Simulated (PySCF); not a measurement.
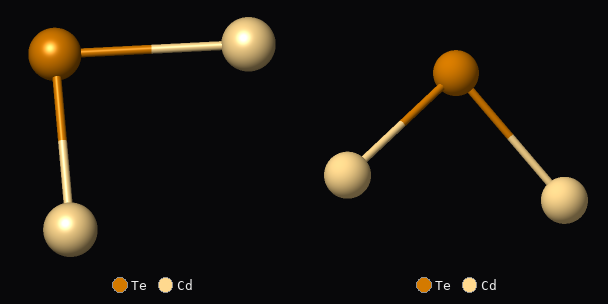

Both panels show the same species.

The species is neutral and a spin triplet. Computed geometry: PBE0/def2-SVP with core potentials optimisation.

What does the picture show?

It has 3 atoms: 2 cadmium and 1 tellurium (Cd2Te). The point group is C2v. It is an open-shell species. Coordination: 1 Te bent.

More results for the same structure follow; atom numbers are the same in all pictures, views and colours differ.

## Dipole moment

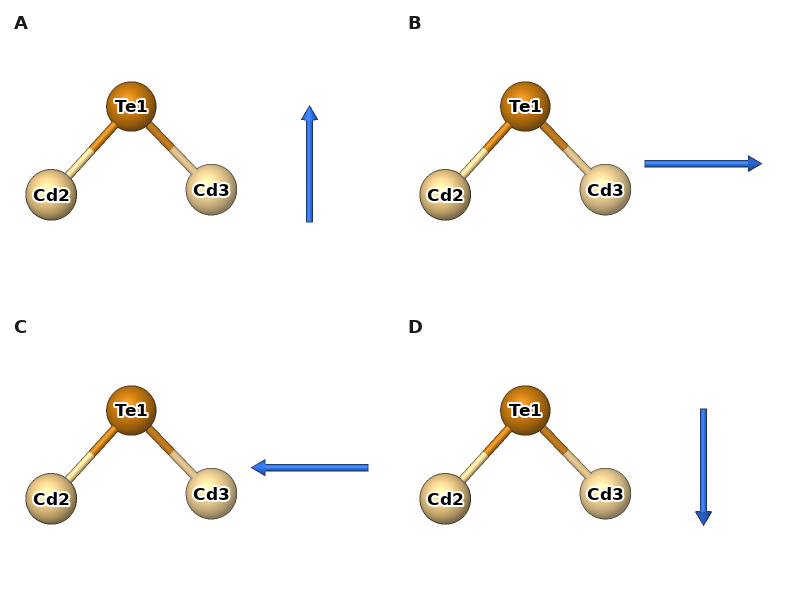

The same molecule four times, each with an arrow. Level of theory: UKS-based PBE0, Te def2-SVP with ECP28, Cd def2-SVP with ECP28; scalar-relativistic core potentials; density fitting (PySCF 2.14.0).

**Which arrow points along the dipole moment, from the negative to the positive end?**

D. The dipole moment is 2.01 D; it points from the side of Te1 to the side of Cd2, Cd3 (the outermost atoms at the two ends).

## Spin distribution

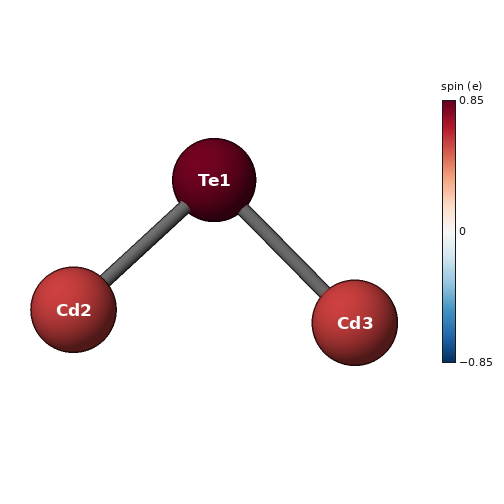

Atoms are coloured by their Mulliken spin populations. Method: UKS-based PBE0, Te def2-SVP with ECP28, Cd def2-SVP with ECP28; scalar-relativistic core potentials; density fitting (PySCF 2.14.0).

List the Mulliken spin populations.

```
atom  value (e)
 Te1       0.82
 Cd2       0.59
 Cd3       0.59
```

## Charges

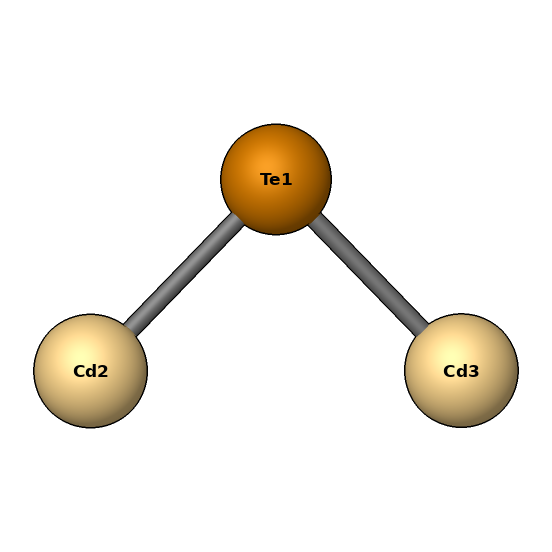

The questions are on atomic polar tensor charges. Properties computed with UKS-based PBE0, Te def2-SVP with ECP28, Cd def2-SVP with ECP28; scalar-relativistic core potentials; density fitting (PySCF 2.14.0).

List the atomic polar tensor charges.

```
atom  value (e)
 Te1      −0.45
 Cd2       0.22
 Cd3       0.22
```

Mulliken values depend strongly on the basis set. The spin state was imposed, and no run here compares it with a lower spin, which may lie lower.

Run time: the PySCF run behind this (3 atoms in its input) needed 50 s on 2 threads of Intel Xeon 6975P-C (Granite Rapids). The host was shared with other jobs, which can slow a run.
